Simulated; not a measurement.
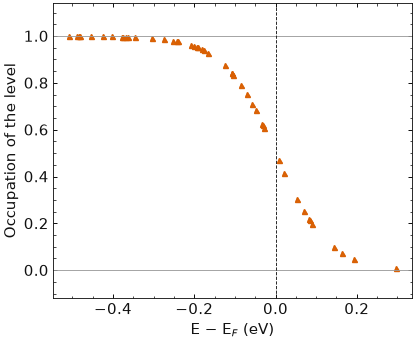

Occupations of the one-electron levels of the k mesh against their energy, from a run on Cu$_{2}$AgGeSe$_{4}$, space group P1, 8 atoms in the cell, with the program.

> Name the smearing function and its width.

Fermi-Dirac smearing with a width of 0.064 eV. The occupations stay between 0 and 1 and have long exponential tails; the slope at the Fermi level is 1/(4 × width).

Run time: the run behind this took 1.9 min of wall time on one thread of Intel Xeon 6975P-C (Granite Rapids). Shared host; development build.
